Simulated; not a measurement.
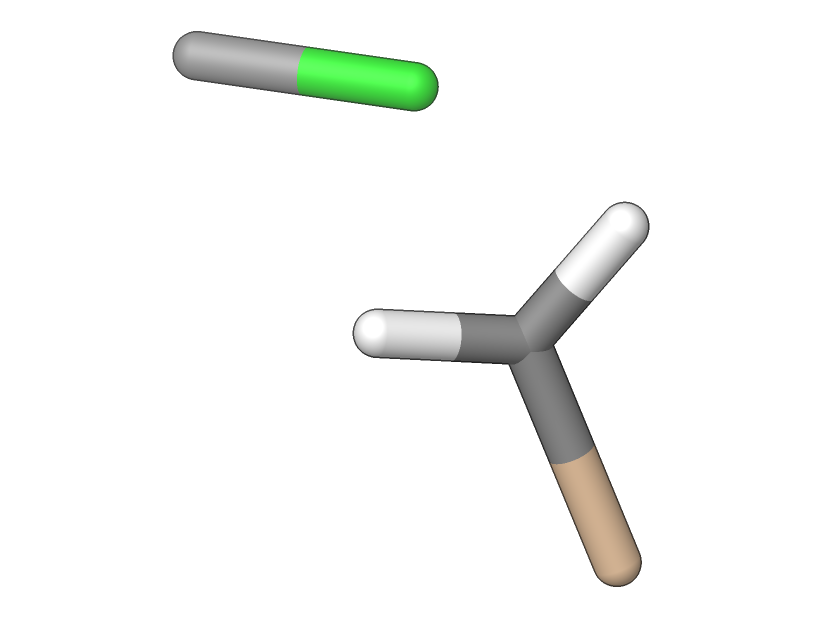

The picture shows a molecular structure as a stick model. Every bond is drawn as one stick, whatever its order. Colours: carbon grey, silicon light orange, chlorine green, hydrogen white.

State: charge +1, singlet. The geometry was computed by an optimisation with PBE-D4/def2-SVP. No frequency run is at hand to confirm it as a minimum.

Q: Which formula does it have?

A: C2H2ClSi(+), 6 atoms: 2 carbon, 2 hydrogen, 1 chlorine and 1 silicon. Judged by distances it falls into 2 fragments: CH2Si, CCl.

Q: How many bonds of each kind are drawn?

A: 2 C–H, 1 C–Si, 1 C–Cl. Sticks follow a distance rule.

The calculation behind this (6 atoms in its input) needed 23 s of wall time on 2 threads of Arm Neoverse V2. The host was shared, so the time is rough. The program was a development build.
